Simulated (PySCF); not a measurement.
## Electronic structure of C6H12Si (SMILES C=C1CC[SiH2]CC1) in real space

The calculation's input:

```
{"job": {"kind": "nmr", "xc": "PBE0", "basis": "pcSseg-1", "solvent": "dichloromethane", "pop": false}, "charge": 0, "multiplicity": 1}
C      2.185354    -0.131140    -0.665679
C      1.146469     0.008844     0.141516
C      0.537320    -1.145648     0.882810
C     -0.959621    -1.377866     0.581434
Si    -1.787004    -0.096722    -0.568436
C     -0.704691     1.470367    -0.609339
C      0.475154     1.334099     0.358902
H      2.624747     0.709443    -1.177111
H      2.645232    -1.088625    -0.845837
H      1.103924    -2.051376     0.658452
H      0.657538    -0.947571     1.952808
H     -1.510428    -1.417865     1.522000
H     -1.079138    -2.364122     0.132708
H     -1.912360    -0.646216    -1.925166
H     -3.125634     0.214899    -0.046387
H     -0.312184     1.619046    -1.616018
H     -1.278967     2.364027    -0.363347
H      1.184474     2.150052     0.200186
H      0.109814     1.396374     1.386504
```

Run with:

```sh
OMP_NUM_THREADS=1 python ens_run.py task.json out
```

Geometry: GFN2-xTB.

These are results of PBE0/pcSseg-1, SCF density, in a dichloromethane solvent model, non-relativistic in PySCF, not measurements.

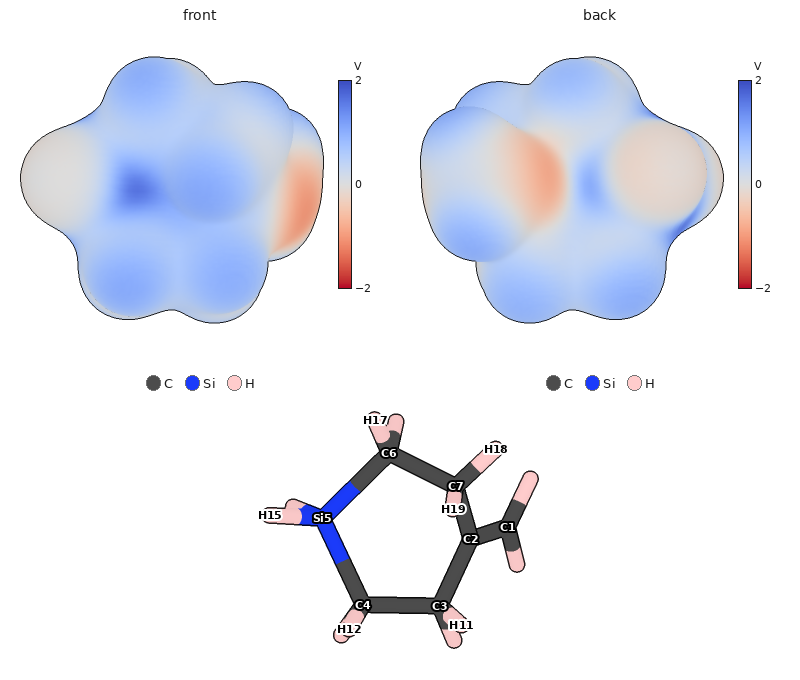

Figure 1. The molecular electrostatic potential painted on the density surface at 0.004 e/bohr³, seen from the front and from behind; red is negative and blue positive. The bare structure is drawn below in the same view.

Q: Which sites attract a positive test charge, and which a negative one?

A: A positive charge is drawn to the negative regions and a negative charge to the positive ones. The most negative region (about −1.0 V) lies over the π face of C1 and C2, the most positive (about +1.5 V) over Si5.

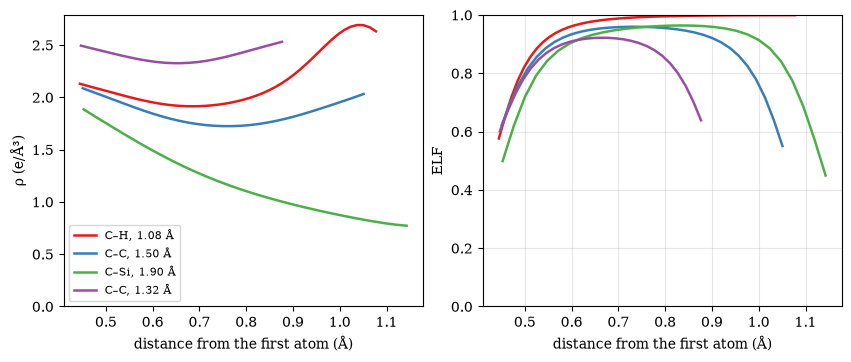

Figure 2. Total electron density and electron localisation function along straight lines between neighbouring atoms. The curves leave out the atomic cores.

Q: What can be read from the curves?

A: C–H (1.08 Å): the density is about 2 e/Å³ at the midpoint; the ELF climbs to about 1 towards the hydrogen, as it does in any bond to H: an ordinary covalent bond to hydrogen.
C–C (1.50 Å): ρ at the midpoint is about 1.7 e/Å³; the ELF peaks at about 0.95 between the atoms (localised, covalent bonding).
C–Si (1.90 Å): the density is about 0.92 e/Å³ at the midpoint; the ELF peaks at about 0.95 between the atoms, as expected for localised, covalent bonding.
C–C (1.32 Å): ρ is about 2.3 e/Å³ halfway; the ELF peaks at about 0.90 between the atoms (a short, multiple covalent bond).

The PBE0/pcSseg-1 NMR shielding run behind this (19 atoms in its input) needed 31 s on one thread of Intel Xeon Platinum 8488C, with a peak memory of 0.94 GiB. The host was shared with other jobs, which can slow a run.
